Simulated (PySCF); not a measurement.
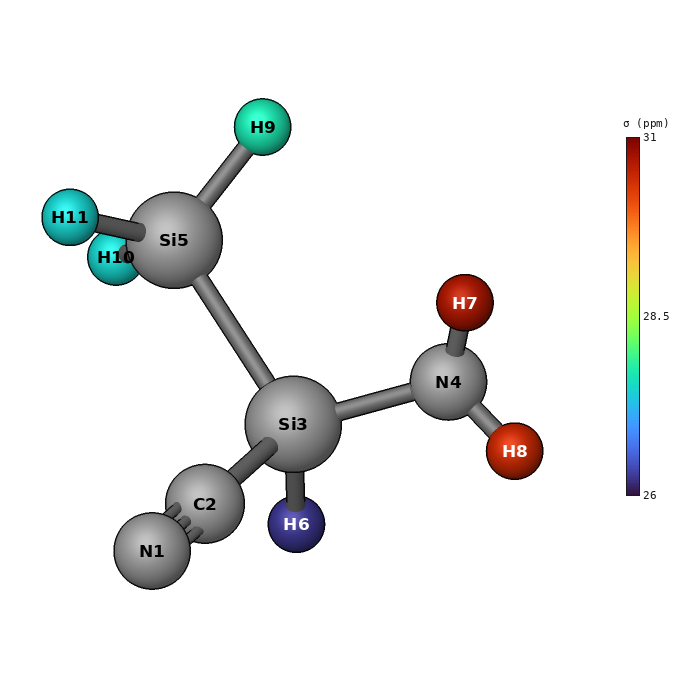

Atoms are coloured by their isotropic NMR shieldings (H only, the others grey). Computed geometry: PBE0-D3(BJ)/def2-SVP optimisation. No frequency run is at hand to confirm it as a minimum. Properties computed with GIAO PBE0/pcSseg-2 NMR shielding, non-relativistic, gas phase (PySCF 2.14.0).

**Which H atom is the most shielded (lowest chemical shift)?**

H7 (30.65 ppm).

**Which H atom is the least shielded (highest chemical shift)?**

H6 (26.27 ppm).

**How wide is the range of H shifts?**

4.38 ppm.

List the isotropic NMR shieldings of the H atoms.

```json
{"atom": "H6", "σ (ppm)": "26.27"}
{"atom": "H7", "σ (ppm)": "30.65"}
{"atom": "H8", "σ (ppm)": "30.45"}
{"atom": "H9", "σ (ppm)": "27.70"}
{"atom": "H10", "σ (ppm)": "27.49"}
{"atom": "H11", "σ (ppm)": "27.47"}
```

Cost: the PBE0/pcSseg-2 NMR shielding run behind this (11 atoms in its input) took 25 s of wall time on one thread (processor not recorded).
